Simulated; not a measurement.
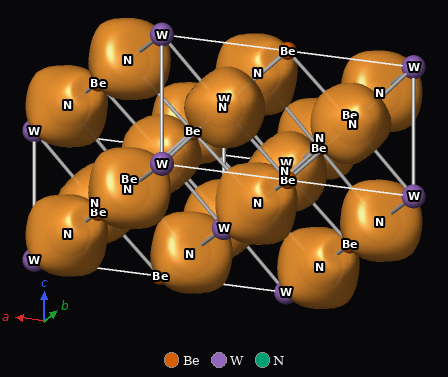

The picture shows: Be$_{3}$WN$_{4}$. Isosurface of the ELF at 0.7 (orange), seen at an oblique angle. Only the valence region is drawn (cores and ρ < 0.01 e/Å³ removed). Sticks mark near contacts.

Space group Cmmm; a cell that goes back to a database of computed crystals (as listed there, or changed since), not necessarily the ambient phase; started from the Ca3CdO4-65 prototype, which need not be the ambient phase.

These are results of DFT, PBEsol, plane waves, PAW, not measurements.

Core electrons are frozen (PAW), and the valence fields are smoothed inside the atomic spheres.

> Identify the bonds, lone pairs and shells in this picture.

The surface consists of eight regions wrapped around N (the valence shell of each), counted in one cell of 16 atoms. Regions shared between cells count once. Along the contacts the grid gives the following. Be–N (1.69 Å): the ELF peaks at about 0.90 between the atoms. W–N (1.92 Å): the ELF peaks at about 0.80 in the valence shell of N, 0.6 Å from its nucleus, and drops to about 0.25 between the two atoms.

Run time: the PBEsol relaxation behind this (8 atoms in its input) needed 18 s (wall time) on 4 threads of Arm Neoverse V1, with a peak memory of 0.43 GiB. Launch command: `dft run input.yaml --threads 4 --pin off --max-ram 4608MiB --backend cpu --events-out ev --progress --plain --runs-dir out`. The host was shared, so the time is rough. The program was a development build.
